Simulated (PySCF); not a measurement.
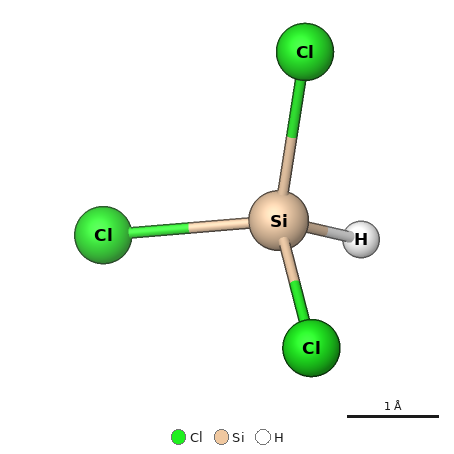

Source: calculation with PySCF.

Every bond is drawn as one stick, whatever its order.

Give the formula.

Answer. Cl3HSi, 5 atoms: 3 chlorine, 1 hydrogen and 1 silicon.

Give the symmetry (Schoenflies symbol).

Answer. C3v.

The PBE0-D3(BJ)/def2-SVP geometry optimisation behind this (5 atoms in its input) took 7.5 s (wall time) on one thread of Arm Neoverse V1, with a peak memory of 0.32 GiB. The host was shared with other jobs, which can slow a run.
